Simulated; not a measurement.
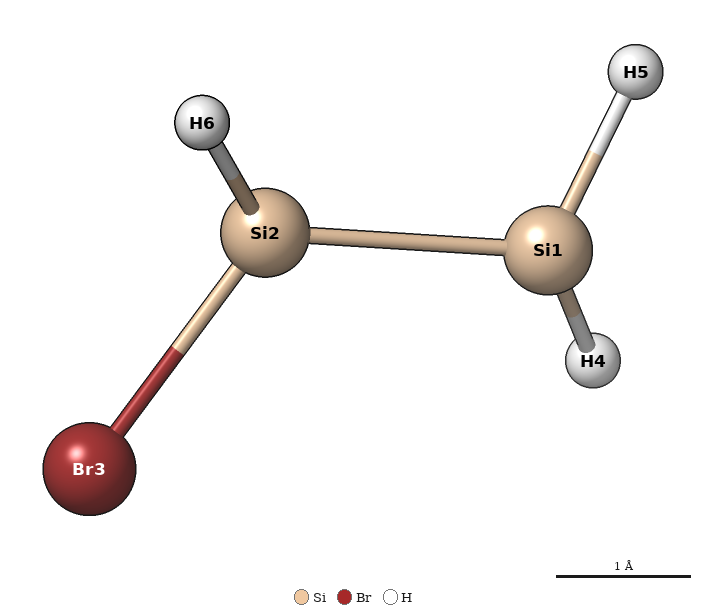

Numbered structure. The geometry was computed by an optimisation with PBE0-D4/def2-TZVP. No frequency run is at hand to confirm it as a minimum.

Give the bond lengths.

```json
{"bond": "Si1–Si2", "length (Å)": "2.174", "order": "double"}
{"bond": "Si1–H4", "length (Å)": "1.485", "order": "single"}
{"bond": "Si1–H5", "length (Å)": "1.487", "order": "single"}
{"bond": "Si2–Br3", "length (Å)": "2.209", "order": "single"}
{"bond": "Si2–H6", "length (Å)": "1.484", "order": "single"}
```

Cost: the PBE0-D4/def2-TZVP relaxation behind this (6 atoms in its input) took 26 s on 2 threads of Arm Neoverse V2. The host was shared, so the time is rough. The program was a development build.
